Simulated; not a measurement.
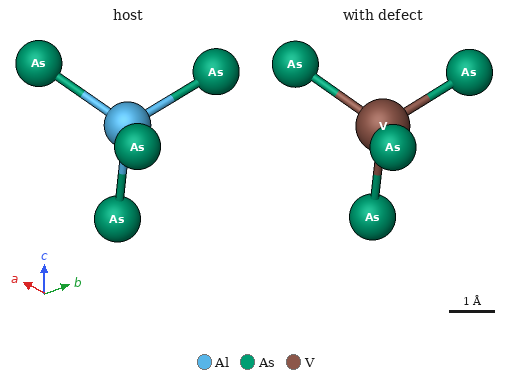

Left: perfect AlAs. Right: the same region with one point defect, after relaxing the atoms in a supercell of 64 sites. A ball-and-stick model of the atoms within 3.3 Å of one point, seen from a free direction.

Theory: DFT, PBEsol, PAW, plane waves. (plane-wave cutoff 420 eV; k-point mesh 1 × 1 × 1; mesh shifted by (0.25, 0.25, 0.25); collinear spin) Fermi-Dirac smearing of 0.01 eV. A uniform background neutralises the charged cell. The axes drawn are those of the host's conventional cell.

**Which defect is it?**

An aluminium atom is replaced by vanadium.

The charge state of the cell is −1.

**What does the relaxation do around it?**

In the host the Al atom has 4 As at 2.46 Å; the V atom ends with 4 As at 2.46 Å. Of the host's atoms, an arsenic atom moves furthest from its site, by 0.10 Å. The V atom itself moves 0.09 Å from where it was put. The cell's net moment is 3.00 μB.

Limits of the set-up: the cell is charged, on a uniform background, and energies carry no finite-size correction.

Cost: the PBEsol relaxation behind this (64 atoms in its input) took 10 s of wall time on one NVIDIA GB300 GPU, with 8 threads of Arm Neoverse V2. Launch command: `dft run in.yaml --threads 8 --pin off --max-ram 118750MiB --runs-dir r --events-out ev --progress --plain --backend cuda --devices 0,`. The machine was shared, and the program was a development build.
